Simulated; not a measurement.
## C: geometry relaxation (part 1 of 2)

System: C (1 atom in the cell).
Method: DFT, revPBE, plane waves, PAW, PAW set soft_1, no spin polarisation.

The structure was built on a prototype by a generator; it need not be a known phase.

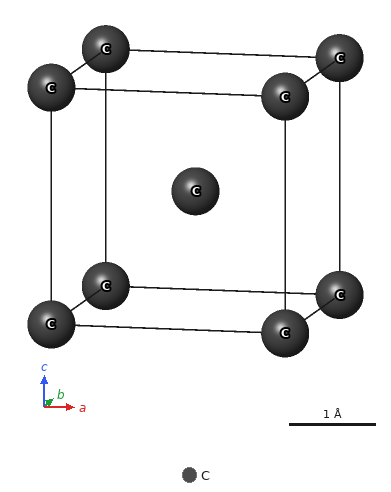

**Figure 1.** The starting structure (ball-and-stick view of the cell 2 times as large as that of the calculation, set on its symmetry axes, seen slightly off an axis). An atom can appear more than once, as a periodic image.

The input
```yaml
crystal:
  lattice:
    - [-1.40625, 1.40625, 1.40625]
    - [1.40625, -1.40625, 1.40625]
    - [1.40625, 1.40625, -1.40625]
  atoms:
    - { symbol: C, position: [0.0, 0.0, 0.0] }
kpoints:
  mp_grid: { grid: [16, 16, 16] }
scf:
  occupations: { method: fermi_dirac, width: 0.03 }
  algorithm: density_mixing
hamiltonian:
  xc: revpbe
  pseudopotentials: { kind: paw, paw: { folder: soft_1 } }
output:
  forces: true
  stress: true
relax:
  f_tol: 0.005
  max_steps: 80
  cell: {}
```

Machine: 1 thread of Arm Neoverse V2, 24 GiB of memory available, shared host.

Run as:
```bash
dft run input.yaml --threads 1 --pin off --max-ram 2048MiB --backend cpu --events-out ev --progress --plain --runs-dir out
```

The program's output
```
Engine: dft, aarch64-unknown-linux-gnu
Pseudopotentials: kind: paw
Pseudopotential: C, paw, valence charge 4, recommended cutoff 420 eV (normal), [file]
Functional definition: revPBE
  parameter kappa = 1.245
  parameter beta = 0.06672455060314922
  exchange = pbe_x(kappa = kappa, mu = beta*pi^2/3)
  correlation = pbe_c(beta = beta)
Crystal: 1 atoms, lattice volume = 11.124 Å³
Basis set: ecut = 420 eV, 225 PW (Γ), exchange–correlation on 36×36×36 points (8 copies of the dense FFT grid, shifted against one another)
Bands: 6, of which v1, the nominal top of the filled ones, is band 2 counted from 1 (1 counted from 0)
Symmetry: 48 space group operations
Space group: Im-3m (ITA 229), of the structure as read, at distance tolerance 2.2e-5 Å
k-points: 145 of 4096
Non-local potential: C, projectors of the file, l = 0: 2, l = 1: 2, l = 2: 1
PAW form: soft (Blöchl's): semilocal exchange-correlation on the pseudo side does not see the compensation charge
PAW frozen core: C, regenerated for the run's functional, and the local potential with it (the file was generated under x = pbe(κ = 0.804, μ = 0.2195149727645171), c = pbe(β = 0.06672455060314922))
PAW one-centre angular grid: C, 110 points (default); XC on 64 Gauss nodes
Initial density: superposition of atomic densities (chi_scale 0.1, normalization cell)
Initial wavefunctions: pseudopotential atomic-orbital guess
Functional: x = revpbe(κ = 1.245, μ = 0.2195149727645171), c = pbe(β = 0.06672455060314922)
SCF iter   1: F=—  HF=-246.944581 eV  |F-HF|=—  |Δ(HF+E_count)|=         —  Δρ=2.31e-2  dr2=4.39e-2  ethr=3.10e-3  ⟨swp⟩=5.9  Hψ=6789  notcnv=0
preconditioner: auto → none  [metal: Δε(μ)=0.017 eV  Ē_g=16.248 eV  σ=0.030 eV  W_gap=0.14  n_scr=0 (ndim 8)  ℏωp=22.3 eV  f_vac=0.000  D(μ)=0.61/eV (n_scr^D=0)]
SCF iter   2: F=—  HF=-246.928075 eV  |F-HF|=—  |Δ(HF+E_count)|=   1.65e-2  Δρ=8.06e-3  dr2=5.21e-3  ethr=1.10e-3  ⟨swp⟩=2.0  Hψ=2516  notcnv=0  defer=15
SCF iter   3: F=—  HF=-246.926372 eV  |F-HF|=—  |Δ(HF+E_count)|=   1.70e-3  Δρ=7.41e-4  dr2=2.89e-5  ethr=1.30e-4  ⟨swp⟩=2.7  Hψ=1639  notcnv=0  defer=28
SCF iter   4: F=—  HF=-246.926404 eV  |F-HF|=—  |Δ(HF+E_count)|=   3.15e-5  Δρ=2.30e-4  dr2=4.69e-6  ethr=7.23e-7  ⟨swp⟩=2.1  Hψ=1130  notcnv=0  defer=28
SCF iter   5: F=-246.926402 eV  HF=-246.926402 eV  |F-HF|=3.28e-8  |Δ(HF+E_count)|=   1.69e-6  Δρ=3.06e-5  dr2=8.47e-8  ethr=2.50e-9  ⟨swp⟩=2.1  Hψ=2704  notcnv=0
SCF 1 converged in 5 iterations: F = -246.926402 eV  dr2 = 8.47e-8
  greatest PAW one-centre occupation: 0.770 electrons in one spin orbital (limit 2), on the C atom at site 0 (counted from 0), in its partial waves of l = 0
relax step   1: F+E_penalty+E_count = -246.92640183 eV  Δ(F+E_penalty+E_count) = +0.000e0 eV  max|allowed force component| = 0.000e0 eV/Å  Δτ_max = 0.0000 Å  P = -29.652 GPa  Ω = 11.124 Å³  (5 SCF iters, dr2 threshold 1.00e-7 eV, accepted)
Crystal: 1 atoms, lattice volume = 9.575 Å³
Basis set: ecut = 420 eV, 177 PW (Γ), exchange–correlation on 36×36×36 points (8 copies of the dense FFT grid, shifted against one another)
Initial density: handed on by an earlier stage of this run
Initial wavefunctions: those handed on with the density
iter 1 solved again at ethr=8.28e-6 eV; its pass at ethr=3.10e-3 eV (dr2=3.31e-4 eV) is discarded
SCF iter   1: F=—  HF=-247.206557 eV  |F-HF|=—  |Δ(HF+E_count)|=         —  Δρ=2.57e-3  dr2=3.63e-4  ethr=8.28e-6  ⟨swp⟩=1.0  Hψ=8835  notcnv=0
preconditioner: auto → none  [metal: Δε(μ)=0.035 eV  Ē_g=17.610 eV  σ=0.030 eV  W_gap=0.28  n_scr=0 (ndim 8)  ℏωp=24.0 eV  f_vac=0.000  D(μ)=0.39/eV (n_scr^D=0)]
SCF iter   2: F=—  HF=-247.206773 eV  |F-HF|=—  |Δ(HF+E_count)|=   2.16e-4  Δρ=1.25e-3  dr2=7.58e-5  ethr=8.28e-6  ⟨swp⟩=1.8  Hψ=1108  notcnv=0
SCF iter   3: F=—  HF=-247.206874 eV  |F-HF|=—  |Δ(HF+E_count)|=   1.01e-4  Δρ=1.35e-4  dr2=6.84e-7  ethr=1.89e-6  ⟨swp⟩=2.5  Hψ=1141  notcnv=0
SCF iter   4: F=-247.206875 eV  HF=-247.206875 eV  |F-HF|=2.53e-9  |Δ(HF+E_count)|=   1.20e-6  Δρ=4.80e-6  dr2=6.30e-10  ethr=2.50e-9  ⟨swp⟩=4.0  Hψ=2188  notcnv=0
SCF 2 converged in 4 iterations: F = -247.206875 eV  dr2 = 6.30e-10
  greatest PAW one-centre occupation: 0.763 electrons in one spin orbital (limit 2), on the C atom at site 0 (counted from 0), in its partial waves of l = 0
relax step   2: F+E_penalty+E_count = -247.20687528 eV  Δ(F+E_penalty+E_count) = -2.805e-1 eV  max|allowed force component| = 0.000e0 eV/Å  Δτ_max = 0.0000 Å  P = -26.957 GPa  Ω = 9.575 Å³  energy of the carried Pulay correction = +1.746e-3 eV  (4 SCF iters, dr2 threshold 1.00e-7 eV, accepted)
Crystal: 1 atoms, lattice volume = 8.177 Å³
Basis set: ecut = 420 eV, 141 PW (Γ), exchange–correlation on 36×36×36 points (8 copies of the dense FFT grid, shifted against one another)
iter 1 solved again at ethr=1.50e-5 eV; its pass at ethr=3.10e-3 eV (dr2=5.98e-4 eV) is discarded
SCF iter   1: F=—  HF=-247.417419 eV  |F-HF|=—  |Δ(HF+E_count)|=         —  Δρ=3.84e-3  dr2=6.37e-4  ethr=1.50e-5  ⟨swp⟩=1.0  Hψ=8824  notcnv=0
preconditioner: auto → none  [metal: Δε(μ)=0.039 eV  Ē_g=19.227 eV  σ=0.030 eV  W_gap=0.30  n_scr=0 (ndim 8)  ℏωp=26.0 eV  f_vac=0.000  D(μ)=0.63/eV (n_scr^D=12)]
SCF iter   2: F=—  HF=-247.417735 eV  |F-HF|=—  |Δ(HF+E_count)|=   3.16e-4  Δρ=1.86e-3  dr2=1.32e-4  ethr=1.50e-5  ⟨swp⟩=1.2  Hψ=923  notcnv=0
SCF iter   3: F=—  HF=-247.417887 eV  |F-HF|=—  |Δ(HF+E_count)|=   1.51e-4  Δρ=1.80e-4  dr2=9.52e-7  ethr=3.29e-6  ⟨swp⟩=2.1  Hψ=1161  notcnv=0
SCF iter   4: F=—  HF=-247.417888 eV  |F-HF|=—  |Δ(HF+E_count)|=   1.44e-6  Δρ=6.64e-6  dr2=1.08e-9  ethr=2.50e-9  ⟨swp⟩=4.0  Hψ=2197  notcnv=0
SCF iter   5: F=-247.417888 eV  HF=-247.417888 eV  |F-HF|=1.77e-11  |Δ(HF+E_count)|=   3.05e-9  Δρ=5.86e-7  dr2=8.17e-12  ethr=2.69e-11  ⟨swp⟩=1.0  Hψ=2466  notcnv=0
SCF 3 converged in 5 iterations: F = -247.417888 eV  dr2 = 8.17e-12
  greatest PAW one-centre occupation: 0.750 electrons in one spin orbital (limit 2), on the C atom at site 0 (counted from 0), in its partial waves of l = 0
relax step   3: F+E_penalty+E_count = -247.41788802 eV  Δ(F+E_penalty+E_count) = -2.110e-1 eV  max|allowed force component| = 0.000e0 eV/Å  Δτ_max = 0.0000 Å  P = -20.424 GPa  Ω = 8.177 Å³  energy of the carried Pulay correction = +3.563e-3 eV  (5 SCF iters, dr2 threshold 1.00e-7 eV, accepted)
Crystal: 1 atoms, lattice volume = 6.922 Å³
iter 1 solved again at ethr=3.07e-5 eV; its pass at ethr=3.10e-3 eV (dr2=1.23e-3 eV) is discarded
SCF iter   1: F=—  HF=-247.523691 eV  |F-HF|=—  |Δ(HF+E_count)|=         —  Δρ=5.95e-3  dr2=1.28e-3  ethr=3.07e-5  ⟨swp⟩=1.0  Hψ=8916  notcnv=0
preconditioner: auto → none  [metal: Δε(μ)=0.009 eV  Ē_g=21.198 eV  σ=0.030 eV  W_gap=0.07  n_scr=0 (ndim 8)  ℏωp=28.2 eV  f_vac=0.000  D(μ)=0.71/eV (n_scr^D=12)]
SCF iter   2: F=—  HF=-247.524021 eV  |F-HF|=—  |Δ(HF+E_count)|=   3.30e-4  Δρ=2.76e-3  dr2=2.46e-4  ethr=3.07e-5  ⟨swp⟩=1.8  Hψ=1101  notcnv=0
SCF iter   3: F=—  HF=-247.524207 eV  |F-HF|=—  |Δ(HF+E_count)|=   1.87e-4  Δρ=2.63e-4  dr2=1.57e-6  ethr=6.14e-6  ⟨swp⟩=2.0  Hψ=1162  notcnv=0
SCF iter   4: F=—  HF=-247.524209 eV  |F-HF|=—  |Δ(HF+E_count)|=   1.94e-6  Δρ=7.04e-6  dr2=8.96e-10  ethr=2.50e-9  ⟨swp⟩=4.0  Hψ=2193  notcnv=0
SCF iter   5: F=-247.524209 eV  HF=-247.524209 eV  |F-HF|=3.24e-11  |Δ(HF+E_count)|=   2.41e-9  Δρ=8.72e-7  dr2=1.37e-11  ethr=2.24e-11  ⟨swp⟩=1.0  Hψ=2476  notcnv=0
SCF 4 converged in 5 iterations: F = -247.524209 eV  dr2 = 1.37e-11
  greatest PAW one-centre occupation: 0.735 electrons in one spin orbital (limit 2), on the C atom at site 0 (counted from 0), in its partial waves of l = 0
relax step   4: F+E_penalty+E_count = -247.52420942 eV  Δ(F+E_penalty+E_count) = -1.063e-1 eV  max|allowed force component| = 0.000e0 eV/Å  Δτ_max = 0.0000 Å  P = -3.777 GPa  Ω = 6.922 Å³  energy of the carried Pulay correction = +5.434e-3 eV  (5 SCF iters, dr2 threshold 1.00e-7 eV, accepted)
Crystal: 1 atoms, lattice volume = 6.735 Å³
Basis set: ecut = 420 eV, 135 PW (Γ), exchange–correlation on 36×36×36 points (8 copies of the dense FFT grid, shifted against one another)
iter 1 solved again at ethr=1.37e-6 eV; its pass at ethr=3.10e-3 eV (dr2=5.49e-5 eV) is discarded
SCF iter   1: F=—  HF=-247.526558 eV  |F-HF|=—  |Δ(HF+E_count)|=         —  Δρ=1.23e-3  dr2=5.45e-5  ethr=1.37e-6  ⟨swp⟩=1.0  Hψ=8339  notcnv=0
preconditioner: auto → none  [metal: Δε(μ)=0.019 eV  Ē_g=21.555 eV  σ=0.030 eV  W_gap=0.15  n_scr=0 (ndim 8)  ℏωp=28.6 eV  f_vac=0.000  D(μ)=0.60/eV (n_scr^D=12)]
SCF iter   2: F=—  HF=-247.526569 eV  |F-HF|=—  |Δ(HF+E_count)|=   1.03e-5  Δρ=5.61e-4  dr2=1.02e-5  ethr=1.36e-6  ⟨swp⟩=1.0  Hψ=885  notcnv=0
SCF iter   3: F=-247.526575 eV  HF=-247.526575 eV  |F-HF|=6.28e-8  |Δ(HF+E_count)|=   6.17e-6  Δρ=5.25e-5  dr2=6.02e-8  ethr=2.50e-9  ⟨swp⟩=2.1  Hψ=2782  notcnv=0
SCF 5 converged in 3 iterations: F = -247.526575 eV  dr2 = 6.02e-8
  greatest PAW one-centre occupation: 0.732 electrons in one spin orbital (limit 2), on the C atom at site 0 (counted from 0), in its partial waves of l = 0
relax step   5: F+E_penalty+E_count = -247.52657480 eV  Δ(F+E_penalty+E_count) = -2.365e-3 eV  max|allowed force component| = 0.000e0 eV/Å  Δτ_max = 0.0000 Å  P = +0.434 GPa  Ω = 6.735 Å³  energy of the carried Pulay correction = +5.735e-3 eV  (3 SCF iters, dr2 threshold 1.00e-7 eV, accepted)
Crystal: 1 atoms, lattice volume = 6.753 Å³
iter 1 solved again at ethr=1.44e-8 eV; its pass at ethr=3.10e-3 eV (dr2=5.75e-7 eV) is discarded
SCF iter   1: F=—  HF=-247.526569 eV  |F-HF|=—  |Δ(HF+E_count)|=         —  Δρ=1.15e-4  dr2=5.61e-7  ethr=1.44e-8  ⟨swp⟩=1.7  Hψ=7905  notcnv=0
preconditioner: auto → none  [metal: Δε(μ)=0.024 eV  Ē_g=21.521 eV  σ=0.030 eV  W_gap=0.19  n_scr=0 (ndim 8)  ℏωp=28.6 eV  f_vac=0.000  D(μ)=0.61/eV (n_scr^D=12)]
SCF iter   2: F=-247.526569 eV  HF=-247.526569 eV  |F-HF|=1.60e-8  |Δ(HF+E_count)|=   2.02e-7  Δρ=4.53e-5  dr2=8.49e-8  ethr=2.50e-9  ⟨swp⟩=2.6  Hψ=2626  notcnv=0
SCF 6 converged in 2 iterations: F = -247.526569 eV  dr2 = 8.49e-8
relax step   6: F+E_penalty+E_count = -247.52656873 eV  Δ(F+E_penalty+E_count) = +6.072e-6 eV  max|allowed force component| = 0.000e0 eV/Å  Δτ_max = 0.0000 Å  P = -0.018 GPa  Ω = 6.753 Å³  energy of the carried Pulay correction = +5.706e-3 eV  (2 SCF iters, dr2 threshold 1.00e-7 eV, accepted)
Basis set: ecut = 420 eV, 135 PW (Γ), exchange–correlation on 30×30×30 points (8 copies of the dense FFT grid, shifted against one another)
Initial wavefunctions: pseudopotential atomic-orbital guess (no wavefunctions were taken with the density)
iter 1 solved again at ethr=2.50e-7 eV; its pass at ethr=3.10e-3 eV (dr2=9.98e-6 eV) is discarded
```

Run time: the run behind this took 5 s of wall time on one thread of Arm Neoverse V2. The machine was shared with other jobs. The program was a development build.
